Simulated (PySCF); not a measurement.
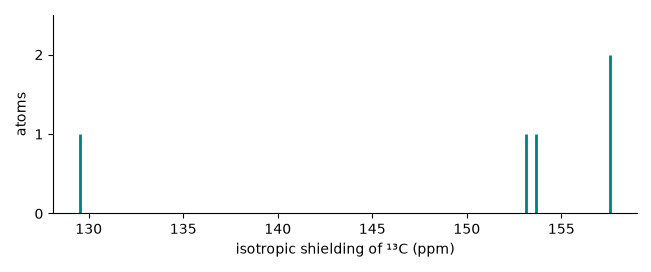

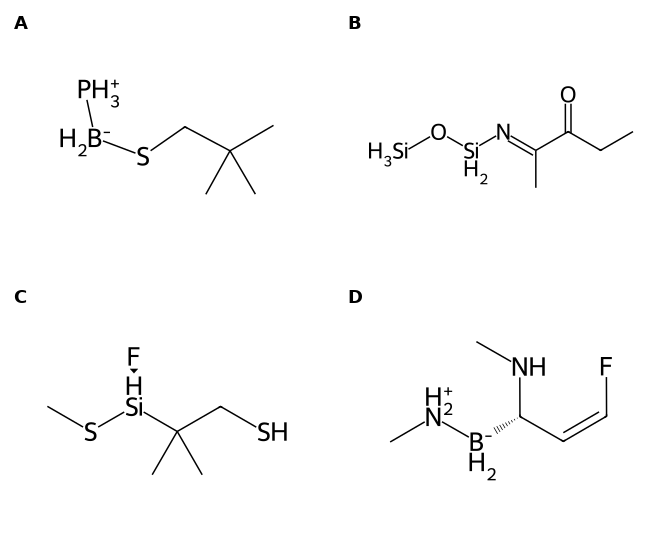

The sticks are computed shieldings of one of the molecules, for one fixed geometry (GFN2-xTB) with near-equal lines merged to their mean. Low shielding means a high chemical shift. Method: GIAO PBE0/pcSseg-1 NMR shielding, non-relativistic, gas phase (PySCF 2.14.0).

### Match the spectrum to a structure.

A, `CC(C)(C)CS[BH2-][PH3+]`. Its 5 C atoms give lines at 129.5, 153.2, 153.7, 157.6 (2 atoms) ppm.

The geometry is semi-empirical. Around B, P, Si such bond lengths and angles can be off by a tenth of an ångström or more and by several degrees, and values that hang on the shape move with them.

Timing: 4 timed runs behind this (PBE0/pcSseg-1 NMR shielding; inputs of 22 to 24 atoms) took 53 to 92 s of wall time each, on one thread of various Arm Neoverse processors. The hosts were shared, so the times are rough.
